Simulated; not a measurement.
**What a change does: single-point calculation on CH₅BO₂S**

System: CH₅BO₂S, SMILES COB(O)S.
Method of run A: RKS PBE0-D4/def2-TZVPP.

The geometry comes from this level: PBE0-D4/def2-TZVP. Text and figures count atoms from 1; the logs count them from 0 in places.

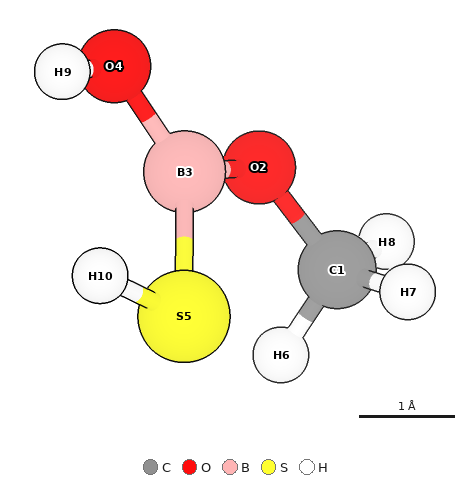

Fig. 1: The structure as given in the input (ball-and-stick view, seen at a tilt; atoms are numbered from 1 in the order of the input).

### Input, run A
```yaml
crystal:
  periodic: [false, false, false]
  atoms:
    - {symbol: C, position_ang: [-1.062196, -1.100277, -0.722861]}
    - {symbol: O, position_ang: [-0.448068, -0.767849, 0.501498]}
    - {symbol: B, position_ang: [0.406519, 0.270617, 0.629747]}
    - {symbol: O, position_ang: [0.925157, 0.476951, 1.869787]}
    - {symbol: S, position_ang: [0.794616, 1.301624, -0.846538]}
    - {symbol: H, position_ang: [-0.317905, -1.350058, -1.485392]}
    - {symbol: H, position_ang: [-1.684870, -0.278633, -1.090204]}
    - {symbol: H, position_ang: [-1.694276, -1.970762, -0.549303]}
    - {symbol: H, position_ang: [1.527516, 1.217544, 1.934058]}
    - {symbol: H, position_ang: [1.636707, 2.149741, -0.237890]}
basis:
  gaussian: {orbitals: def2-TZVPP}
hamiltonian: {xc: pbe0, dispersion: d4}
output: {orbitals: {seedname: orbitals}}
```

Hardware: 4 CPU threads, shared host.

### Output (run A)
```
Functional definition: PBE0
  parameter a = 0.25
  parameter kappa = 0.804
  parameter beta = 0.06672455060314922
  exchange = (1 - a)*pbe_x(kappa = kappa, mu = beta*pi^2/3) + a*exact_x
  correlation = pbe_c(beta = beta)
1261 factors; their error is unknown
mean field evaluation 1: about -16712.3056 eV, gradient 6.6e1 eV
mean field evaluation 2: about -16703.3859 eV, gradient 9.6e1 eV
mean field evaluation 4: about -16719.9487 eV, gradient 3.5e0 eV
mean field evaluation 8: about -16719.9725 eV, gradient 1.3e-1 eV
mean field evaluation 16: about -16719.9885 eV, gradient 1.2e-4 eV
mean field -16719.98847666 eV, -614.4482433021 hartree, gradient 5.1e-5 eV, S^2 0.000000; 0 other end points of the search recorded, 0 dependent functions left out
reference -16719.98850626 eV, -614.4482443900 hartree; 24, 24 occupied and 212, 212 virtual orbitals, 1261 factors
Total energy: -16720.15449054 eV, -614.4543441995 hartree
```

The input of run B differs as follows (lines with − go, lines with + come):
```diff
-  gaussian: {orbitals: def2-TZVPP}
+  gaussian: {orbitals: def2-SVP}
```

How does run B compare with run A?

The total energy of run B is 244.5 kcal/mol higher, which measures the change of settings and not a stability. The HOMO goes from −7.72 to −7.55 eV. The LUMO goes from 0.12 to 0.53 eV. The basis functions go from 236 to 99.

### Output (run B)
```
Functional definition: PBE0
  parameter a = 0.25
  parameter kappa = 0.804
  parameter beta = 0.06672455060314922
  exchange = (1 - a)*pbe_x(kappa = kappa, mu = beta*pi^2/3) + a*exact_x
  correlation = pbe_c(beta = beta)
1096 factors; their error is unknown
mean field evaluation 1: about -16703.4954 eV, gradient 5.5e1 eV
mean field evaluation 2: about -16698.2006 eV, gradient 7.8e1 eV
mean field evaluation 4: about -16709.3154 eV, gradient 2.1e0 eV
mean field evaluation 8: about -16709.3235 eV, gradient 5.5e-2 eV
mean field evaluation 16: about -16709.3844 eV, gradient 8.5e-5 eV
mean field -16709.38435470 eV, -614.0585490076 hartree, gradient 8.5e-5 eV, S^2 0.000000; 0 other end points of the search recorded, 0 dependent functions left out
reference -16709.38437952 eV, -614.0585499197 hartree; 24, 24 occupied and 75, 75 virtual orbitals, 1096 factors
Total energy: -16709.55036379 eV, -614.0646497292 hartree
```

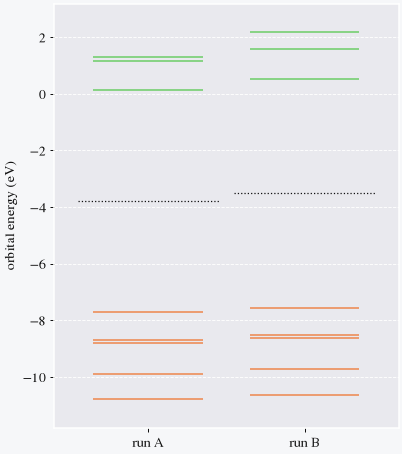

Fig. 2: The five highest filled and three lowest empty orbital energies of the two runs; the dotted lines part filled from empty levels. The HOMO–LUMO gap is 7.84 eV in run A and 8.08 eV in run B.

### The two runs side by side

| quantity | run A | run B |
| --- | --- | --- |
| outcome | converged | converged |
| total energy (hartree) | −614.454344 | −614.064650 |
| HOMO (eV) | −7.72 | −7.55 |
| LUMO (eV) | 0.12 | 0.53 |
| basis functions | 236 | 99 |
| wall time (shared host) | 2 s | 0.9 s |

Hardware used for the timed run behind this: 4 threads of AMD EPYC 9R45. The machine was shared, and the program was a development build.
